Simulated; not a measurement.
# Single-point calculation, with input and output: EuF$_{2}$

System: EuF$_{2}$ (Fm-3m, 3 atoms in the cell).
Method: DFT, PBE, plane waves, PAW, Ueff = 6 eV on Eu f, spin-polarised.

The structure was built on a prototype by a generator; it need not be a known phase. Figures and captions count atoms from 1; the log counts them from 0 in places.

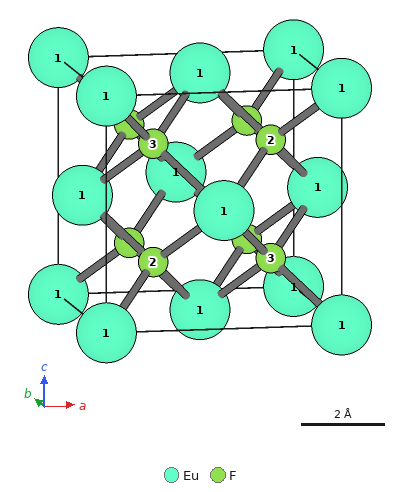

Figure 1. The input geometry (ball-and-stick view of the cell 4 times as large as that of the calculation, set on its symmetry axes, seen slightly off an axis; atoms are numbered from 1 in the order of the input). An atom can appear more than once, as a periodic image.

Results in brief

```tsv
quantity	value
outcome	converged
space group (tolerance 0.01 Å)	Fm-3m (225)
electrons treated	31
free energy	−10388.8041 eV
Fermi energy	10.350 eV
gap on the k-point mesh	2.52 eV
net moment of the cell	7.00 μB
integrated absolute moment	7.06 μB
pressure	4.23 GPa
largest force (length of the vector)	under 0.001 eV/Å
hardware	4 threads of Intel Xeon @ 2.50GHz (Skylake/Cascade Lake), 32 GiB of memory available, shared host
wall time	4.6 s (CPU time 15 s)
peak memory	0.48 GiB
```

Remarks

Settings chosen away from the usual ones: scf.occupations.method = "gaussian", scf.occupations.width = 0.001. The program warns: the state was not tested for a lower one. DFT+U on an f shell has many self-consistent states, and spin–orbit coupling is left out here.

The input
```yaml
crystal:
  lattice:
    - [0.0, 2.897999016, 2.897999016]
    - [2.897999016, 0.0, 2.897999016]
    - [2.897999016, 2.897999016, 0.0]
  atoms:
    - { symbol: Eu, position: [0.0, 0.0, 0.0], spin: 7.0 }
    - { symbol: F, position: [0.25, 0.25, 0.25] }
    - { symbol: F, position: [0.75, 0.75, 0.75] }
basis:
  ecutwfc: 420
  ecutrho_ratio: 4
kpoints:
  mp_grid: { grid: [8, 8, 8] }
hamiltonian:
  xc: pbe
  hubbard: { sites: [{ species: Eu, l: f, u_eff: 6.0 }] }
scf:
  occupations: { method: gaussian, width: 0.001 }
output:
  forces: true
  stress: true
  write_density: true
  write_potential: true
  elf: true
  volumetric_format: npy
magnetization:
  spin_polarized: true
```

Launch command:
```bash
dft run input.yaml --threads 4 --pin off --max-ram 9216MiB --backend cpu --events-out ev --progress --plain --runs-dir out
```

Output
```
Eu: projections on atomic orbitals take those of the free atom [Kr 4d10] 4f7 5s2 5p6 5d0 6s2, of charge +0.00 (hamiltonian.pseudopotentials.projection_atoms); the dataset's partial waves leave at most 1.0e-3 of an orbital's norm unspanned inside its sphere
F: projections on atomic orbitals take those of the free atom [He] 2s2 2p5, of charge +0.00 (hamiltonian.pseudopotentials.projection_atoms); the dataset's partial waves leave at most 1.6e-8 of an orbital's norm unspanned inside its sphere
Engine: dft, x86_64-unknown-linux-gnu
Pseudopotentials: kind: paw
Pseudopotential: Eu, paw, valence charge 17, recommended cutoff 420 eV (normal), Eu.paw
Pseudopotential: F, paw, valence charge 7, recommended cutoff 420 eV (normal), F.paw
Functional definition: PBE
  parameter kappa = 0.804
  parameter beta = 0.06672455060314922
  exchange = pbe_x(kappa = kappa, mu = beta*pi^2/3)
  correlation = pbe_c(beta = beta)
Crystal: 3 atoms, lattice volume = 48.677 Å³
Basis set: ecut = 420 eV, 941 PW (Γ), exchange–correlation on 60×60×60 points (8 copies of the dense FFT grid, shifted against one another)
Bands: 27, of which v1, the nominal top of the filled ones, is band 16 counted from 1 (15 counted from 0)
Symmetry: 48 space group operations
Space group: Fm-3m (ITA 225), of the structure as read, at distance tolerance 3.7e-5 Å
Magnetic group: BNS 225.116 (UNI 1618), of the structure as read, at distance tolerance 3.7e-5 Å
k-points: 29 of 512
Non-local potential: Eu, projectors of the file, l = 0: 3, l = 1: 2, l = 2: 2, l = 3: 3
Non-local potential: F, projectors of the file, l = 0: 2, l = 1: 2, l = 2: 1
PAW form: soft (Blöchl's): semilocal exchange-correlation on the pseudo side does not see the compensation charge
PAW one-centre angular grid: Eu, 590 points (default); XC on 64 Gauss nodes
PAW one-centre angular grid: F, 110 points (default); XC on 64 Gauss nodes
Initial density: superposition of atomic densities (chi_scale 0.1, normalization cell)
Initial wavefunctions: pseudopotential atomic-orbital guess
Functional: x = pbe(κ = 0.804, μ = 0.2195149727645171), c = pbe(β = 0.06672455060314922)
SCF iter   1: F=—  HF=-10387.404991 eV  |F-HF|=—  |Δ(HF+E_count)|=         —  Δρ=8.00e-2 (↑8.00e-2 ↓5.69e-2)  dr2=5.66e0  dr2_m=6.18e-1  M=6.996 μB ∫|m|=7.017 μB  β_m=0.30  ethr=3.10e-3  ⟨swp⟩=6.0  Hψ=6197  notcnv=0
preconditioner: auto → none  [insulator: Δε(μ)=0.119 eV  Ē_g=18.356 eV  σ=0.001 eV  W_gap=1.00  n_scr=14 (ndim 8)  ℏωp=28.7 eV  f_vac=0.000  D(μ)=0.00/eV (n_scr^D=0)  ε∞_Penn≈3.4]
SCF iter   2: F=—  HF=-10387.118104 eV  |F-HF|=—  |Δ(HF+E_count)|=   2.87e-1  Δρ=3.58e-2 (↑3.58e-2 ↓2.27e-2)  dr2=6.23e-1  dr2_m=2.34e-1  M=7.000 μB ∫|m|=7.042 μB  β_m=0.36  ethr=3.10e-3  ⟨swp⟩=2.8  Hψ=3714  notcnv=0
SCF iter   3: F=—  HF=-10388.078369 eV  |F-HF|=—  |Δ(HF+E_count)|=   9.60e-1  Δρ=1.88e-2 (↑1.88e-2 ↓1.14e-2)  dr2=1.22e-1  dr2_m=6.70e-2  M=7.000 μB ∫|m|=7.053 μB  β_m=0.62  ethr=2.01e-3  ⟨swp⟩=2.6  Hψ=2955  notcnv=0
SCF iter   4: F=—  HF=-10388.805579 eV  |F-HF|=—  |Δ(HF+E_count)|=   7.27e-1  Δρ=7.35e-3 (↑7.35e-3 ↓3.51e-3)  dr2=3.33e-2  dr2_m=4.45e-3  M=7.000 μB ∫|m|=7.063 μB  β_m=0.53  ethr=3.92e-4  ⟨swp⟩=2.6  Hψ=3137  notcnv=0
SCF iter   5: F=—  HF=-10388.804157 eV  |F-HF|=—  |Δ(HF+E_count)|=   1.42e-3  Δρ=1.63e-3 (↑1.40e-3 ↓1.63e-3)  dr2=1.70e-3  dr2_m=2.19e-4  M=7.000 μB ∫|m|=7.059 μB  β_m=0.59  ethr=1.07e-4  ⟨swp⟩=3.1  Hψ=3660  notcnv=0
SCF iter   6: F=—  HF=-10388.803859 eV  |F-HF|=—  |Δ(HF+E_count)|=   2.99e-4  Δρ=7.31e-4 (↑7.31e-4 ↓2.19e-4)  dr2=1.50e-4  dr2_m=7.88e-5  M=7.000 μB ∫|m|=7.058 μB  β_m=0.66  ethr=5.48e-6  ⟨swp⟩=3.0  Hψ=3969  notcnv=0
SCF iter   7: F=—  HF=-10388.804091 eV  |F-HF|=—  |Δ(HF+E_count)|=   2.32e-4  Δρ=2.00e-4 (↑2.00e-4 ↓5.57e-5)  dr2=1.70e-5  dr2_m=5.10e-6  M=7.000 μB ∫|m|=7.057 μB  β_m=0.83  ethr=4.83e-7  ⟨swp⟩=3.3  Hψ=3666  notcnv=0
Initial density: handed on by an earlier stage of this run
iter 1 solved again at ethr=5.90e-8 eV; its pass at ethr=3.23e-6 eV (dr2=1.83e-5 eV) is discarded
SCF iter   1: F=—  HF=-10388.804091 eV  |F-HF|=—  |Δ(HF+E_count)|=         —  Δρ=1.94e-4 (↑1.94e-4 ↓6.03e-5)  dr2=1.67e-5  dr2_m=4.80e-6  M=7.000 μB ∫|m|=7.057 μB  ethr=5.90e-8  ⟨swp⟩=4.7  Hψ=12250  notcnv=0
iteration 1: the SCF starts in the orbital order of the open f shells that the search before it chose, by its bands or by converging an SCF in each of two, with that order's moments; no other order was found more than 0.2 meV higher (one found slightly lower counts as degenerate)
preconditioner: auto → none  [insulator: Δε(μ)=2.526 eV  Ē_g=17.711 eV  σ=0.001 eV  W_gap=1.00  n_scr=14 (ndim 8)  ℏωp=28.7 eV  f_vac=0.148  D(μ)=0.00/eV (n_scr^D=0)  ε∞_Penn≈3.6]
SCF iter   2: F=—  HF=-10388.804115 eV  |F-HF|=—  |Δ(HF+E_count)|=   2.32e-5  Δρ=2.18e-4 (↑2.18e-4 ↓1.05e-4)  dr2=3.88e-5  dr2_m=2.49e-6  M=7.000 μB ∫|m|=7.057 μB  β_m=0.30  ethr=5.40e-8  ⟨swp⟩=3.2  Hψ=3808  notcnv=0
SCF iter   3: F=—  HF=-10388.804098 eV  |F-HF|=—  |Δ(HF+E_count)|=   1.64e-5  Δρ=1.97e-5 (↑1.97e-5 ↓1.72e-5)  dr2=4.18e-7  dr2_m=3.24e-8  M=7.000 μB ∫|m|=7.057 μB  β_m=0.31  ethr=5.40e-8  ⟨swp⟩=3.0  Hψ=3760  notcnv=0
iter 4 met the thresholds in force, and the SCF goes on: an eigenvalue changes by 0.70 meV, over its tolerance of 0.50 meV (output.eigenvalues, Limitations)
SCF iter   4: F=-10388.804098 eV  HF=-10388.804098 eV  |F-HF|=5.40e-8  |Δ(HF+E_count)|=   1.37e-7  Δρ=8.44e-6 (↑4.93e-6 ↓8.44e-6)  dr2=1.83e-8  dr2_m=1.28e-8  M=7.000 μB ∫|m|=7.057 μB  β_m=0.35  ethr=3.23e-10  ⟨swp⟩=8.6  Hψ=9269  notcnv=0
SCF iter   5: F=-10388.804098 eV  HF=-10388.804098 eV  |F-HF|=2.62e-8  |Δ(HF+E_count)|=   3.89e-8  Δρ=4.78e-6 (↑4.38e-6 ↓4.78e-6)  dr2=5.31e-9  dr2_m=6.90e-9  M=7.000 μB ∫|m|=7.057 μB  ethr=5.92e-11  ⟨swp⟩=5.0  Hψ=7293  notcnv=0
SCF 1 converged in 5 iterations: F = -10388.804098 eV  dr2 = 5.31e-9
  greatest PAW one-centre occupation: 1.000 electrons in one spin orbital (limit 2), on the Eu atom at site 0 (counted from 0), in its partial waves of l = 0
SCF converged after 12 iterations (7 of them in the search for the orbital order of the open f shells)
an eigenvalue changed by more than its tolerance at an iteration that met the thresholds in force, so the SCF went on 1 time: the last check found none over its tolerance
Magnetization: 7.0000 μB (19.0000 up, 12.0000 down)
Absolute magnetization: 7.0568 μB (∫|ρ↑−ρ↓|, with the PAW one-centre terms)
Spin contamination: 0.0052 ħ² per cell (⟨S²⟩ above its minimum at these occupations)
Per-site moments (μB) at R_I (Å): [(6.765966840324342, 1.035268066799301), (-0.004438381432708145, 1.035268066799301), (-0.004438381432708383, 1.035268066799301)]
Free energy (F): -10388.804098 eV
Harris-Foulkes:  -10388.804098 eV  (|F-HF|=2.62e-8)
Internal energy: -10388.804098 eV  (E = F + TS)
E sigma→0 (E₀):  -10388.804098 eV
Fermi energy:    10.350077 eV
--- Per-component energies (eV) ---
  E_band       = -48.604340
  E_kinetic    = 764.586362
  E_local      = -3030.300339  (includes V_loc(G=0)·N_el)
  E_nonlocal   = 631.740060
  E_hartree    = 1188.522346
  E_xc         = -337.301804
  E_vxc        = -408.052782  (∫ρ·V_xc dr)
  E_hubbard    = 0.084891  (on-site DFT+U / exact-exchange correction)
  E_vhub       = -20.867052  (the Hubbard potential's part of the band-sum identity)
  E_paw        = -6795.205600  (= ΣΔE_a)
  E_vpaw       = -362.758423  (= ΣTr[D̂ρ^β])
  E_aug_tail   = 0.004178  (compensation charges beyond the density's cutoff)
  E_ewald      = -2810.934192
  E_smearing   = -0.000000  (= −TS)
  E_closure    = 0.000000  (closes the sum)
  Σ components = -10388.804098   (vs F -10388.804098, Δ=0.00e0)
--- Forces (eV/Å), atoms counted from 1 ---
  atom   1  Eu     0.00000000    -0.00000000     0.00000000
  atom   2  F      0.00000000     0.00000000     0.00000000
  atom   3  F      0.00000000    -0.00000000     0.00000000
  max |Σ_I F_I| component: 4.63e-18 eV/Å
--- Stress (GPa, compression-positive) ---
        4.234698      -0.000000      -0.000000
       -0.000000       4.234698       0.000000
       -0.000000      -0.000000       4.234698
  P = ⅓ Tr σ = 4.2347 GPa (42.347 kbar)
--- Band table (eV; the first three rows and the last of 58) ---
  k-point 0 ↑: bands = ["-29.9307", "-14.4868", "-14.0668", "-8.7543", "-8.7543", "-8.7543", "3.1370", "3.1370", "3.1370", "4.7027", "4.7027", "4.7027", "8.8464", "8.8464", "8.8464", "8.9259", "8.9591", "8.9591", "8.9591", "11.6084", "14.3329", "14.3329", "17.0220", "17.0220", "17.0220", "21.7030", "21.7030"]
  k-point 1 ↑: bands = ["-29.9260", "-14.5110", "-14.0883", "-8.7652", "-8.7652", "-8.7253", "3.2040", "3.2040", "3.2799", "4.5661", "4.6664", "4.6664", "8.8381", "8.8381", "8.8472", "8.9154", "8.9384", "8.9508", "8.9508", "12.0163", "14.3549", "14.3549", "16.8278", "17.0050", "17.0050", "20.8379", "22.0741"]
  k-point 2 ↑: bands = ["-29.9144", "-14.5542", "-14.1576", "-8.7916", "-8.7916", "-8.6506", "3.3738", "3.3738", "3.6242", "4.2868", "4.5705", "4.5705", "8.8127", "8.8127", "8.8207", "8.8489", "8.9431", "8.9431", "8.9652", "12.9801", "14.4099", "14.4099", "16.4170", "16.9632", "16.9632", "19.4722", "23.0613"]
  k-point 28 ↓: bands = ["-26.7416", "-14.4539", "-14.4539", "-6.6906", "-6.3551", "-6.3551", "3.2860", "3.7839", "4.3880", "4.3880", "4.6949", "4.8374", "13.4719", "16.0762", "16.1505", "16.1505", "18.3720", "19.2535", "19.2535", "19.4674", "19.4991", "19.4991", "19.5005", "19.6798", "20.4582", "21.5585", "21.5585"]
Occupation matrices written to [file]
```

File rho_z.tsv
```
# z_ang	rho[e/angstrom^3]	rho_spin[e/angstrom^3]
# format = dft-planar-average/11
# lattice	0.000000000	2.897999016	2.897999016
# lattice	2.897999016	0.000000000	2.897999016
# lattice	2.897999016	2.897999016	0.000000000
# sites	3
# site	63	0.000000000	0.000000000	0.000000000
# site	9	1.448999508	1.448999508	1.448999508
# site	9	4.346998524	4.346998524	4.346998524
0.000000	1.106947e0	6.411568e-1
0.136613	1.075949e0	5.941899e-1
0.273226	9.975443e-1	4.736706e-1
0.409839	9.089240e-1	3.267495e-1
0.546452	8.475593e-1	1.980074e-1
0.683065	8.245991e-1	1.088786e-1
0.819678	8.191948e-1	5.740863e-2
0.956291	7.964321e-1	3.084863e-2
1.092904	7.300927e-1	1.735728e-2
1.229517	6.163123e-1	1.015316e-2
1.366130	4.743293e-1	6.223516e-3
1.502743	3.360647e-1	4.153690e-3
1.639356	2.287495e-1	3.089966e-3
1.775969	1.608971e-1	2.514807e-3
1.912582	1.254299e-1	2.200071e-3
2.049195	1.143903e-1	2.095350e-3
2.185808	1.254299e-1	2.200071e-3
2.322421	1.608971e-1	2.514807e-3
2.459034	2.287495e-1	3.089966e-3
2.595647	3.360647e-1	4.153690e-3
2.732260	4.743293e-1	6.223516e-3
2.868873	6.163123e-1	1.015316e-2
3.005486	7.300927e-1	1.735728e-2
3.142099	7.964321e-1	3.084863e-2
3.278712	8.191948e-1	5.740863e-2
3.415325	8.245991e-1	1.088786e-1
3.551938	8.475593e-1	1.980074e-1
3.688551	9.089240e-1	3.267495e-1
3.825164	9.975443e-1	4.736706e-1
3.961777	1.075949e0	5.941899e-1
```

File v_z.tsv
```
# z_ang	v_es[eV]	v_tot_up[eV]	v_tot_dn[eV]
# format = dft-planar-average/11
# xc	pbe
# density_cutoff_ev	1680
# datasets	Eu=:simpson_from_first_knot:soft	F=:simpson_from_first_knot:soft
# lattice	0.000000000	2.897999016	2.897999016
# lattice	2.897999016	0.000000000	2.897999016
# lattice	2.897999016	2.897999016	0.000000000
# sites	3
# site	63	0.000000000	0.000000000	0.000000000
# site	9	1.448999508	1.448999508	1.448999508
# site	9	4.346998524	4.346998524	4.346998524
0.000000	8.520346e-1	-1.078915e1	-1.042010e1
0.136613	9.615798e-1	-1.071280e1	-1.034797e1
0.273226	1.008355e0	-1.068371e1	-1.032157e1
0.409839	1.017810e0	-1.065280e1	-1.029225e1
0.546452	1.250540e0	-1.032149e1	-9.967323e0
0.683065	1.757088e0	-9.553382e0	-9.196157e0
0.819678	2.545927e0	-8.401106e0	-8.047421e0
0.956291	3.583521e0	-6.848428e0	-6.519150e0
1.092904	4.753936e0	-5.043314e0	-4.746123e0
1.229517	5.967910e0	-3.170290e0	-2.941876e0
1.366130	7.232465e0	-1.139568e0	-9.471460e-1
1.502743	8.532051e0	8.129835e-1	1.074404e0
1.639356	9.798002e0	2.547625e0	2.739758e0
1.775969	1.091861e1	4.196774e0	4.137996e0
1.912582	1.157848e1	5.166048e0	5.053464e0
2.049195	1.171016e1	5.315588e0	5.277051e0
2.185808	1.157848e1	5.166048e0	5.053464e0
2.322421	1.091861e1	4.196774e0	4.137996e0
2.459034	9.798002e0	2.547625e0	2.739758e0
2.595647	8.532051e0	8.129835e-1	1.074404e0
2.732260	7.232465e0	-1.139568e0	-9.471460e-1
2.868873	5.967910e0	-3.170290e0	-2.941876e0
3.005486	4.753936e0	-5.043314e0	-4.746123e0
3.142099	3.583521e0	-6.848428e0	-6.519150e0
3.278712	2.545927e0	-8.401106e0	-8.047421e0
3.415325	1.757088e0	-9.553382e0	-9.196157e0
3.551938	1.250540e0	-1.032149e1	-9.967323e0
3.688551	1.017810e0	-1.065280e1	-1.029225e1
3.825164	1.008355e0	-1.068371e1	-1.032157e1
3.961777	9.615798e-1	-1.071280e1	-1.034797e1
```

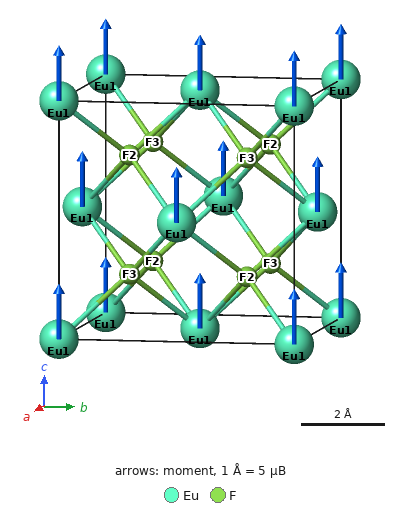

Figure 2. Magnetic moments of the sites as blue arrows (ball-and-stick view of the cell 4 times as large as that of the calculation, set on its symmetry axes, seen slightly off an axis; atoms are numbered from 1 in the order of the input); small moments hardly show. The run is collinear, so the axis drawn is arbitrary. Site moments: Eu1 (6.77 μB). They are counted near the atoms and needn't add up to the moment of the cell.

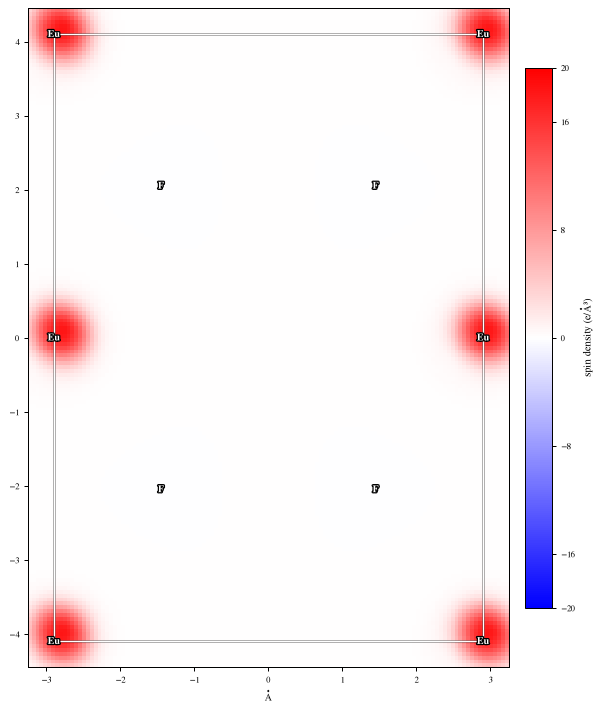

Figure 3. Magnetisation density (up minus down) on the (101) plane of the conventional cell. The section cuts through Eu and F sites. The cell of the calculation (3 atoms) carries 7.0 μB net. In a PAW calculation such maps are meaningful between the atoms, not at the nuclei.

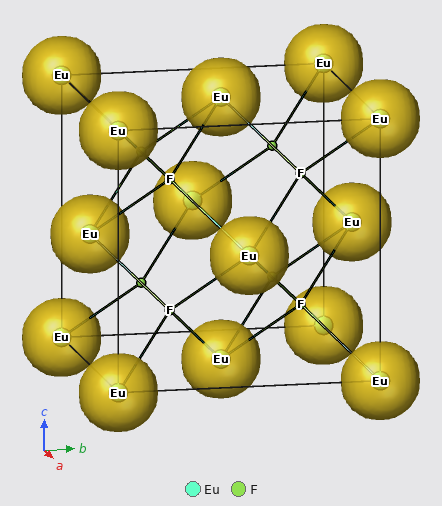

Figure 4. Isosurface of the spin density at +0.3 e/Å³ (yellow), seen slightly off an axis. Sticks mark near contacts. The outline is the cell set on symmetry axes. The cell of the calculation (3 atoms) carries 7.0 μB net.

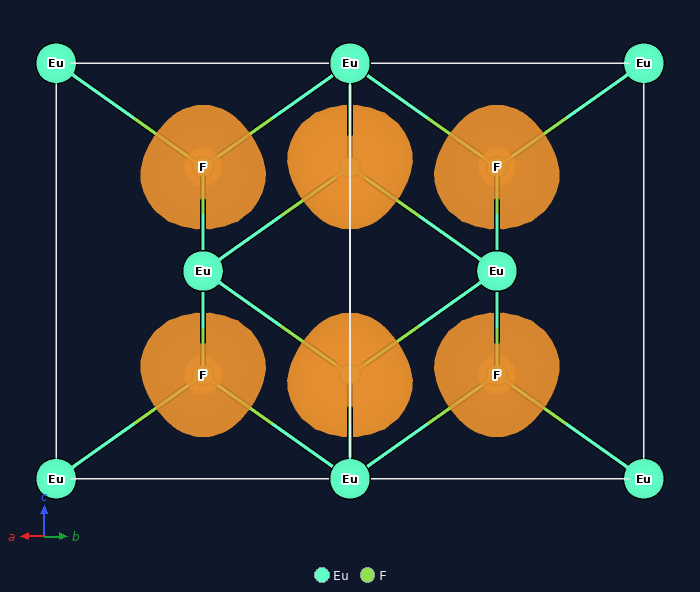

Figure 5. Isosurface of the electron localisation function at 0.65 (orange), seen along [110]. Only the valence region is drawn (cores and ρ < 0.01 e/Å³ removed). Sticks mark near contacts. The outline is the cell set on symmetry axes. Values along the shortest contacts: Eu–F (2.51 Å): the ELF is about 0.10 at the midpoint (ionic bonding with no shared pair).
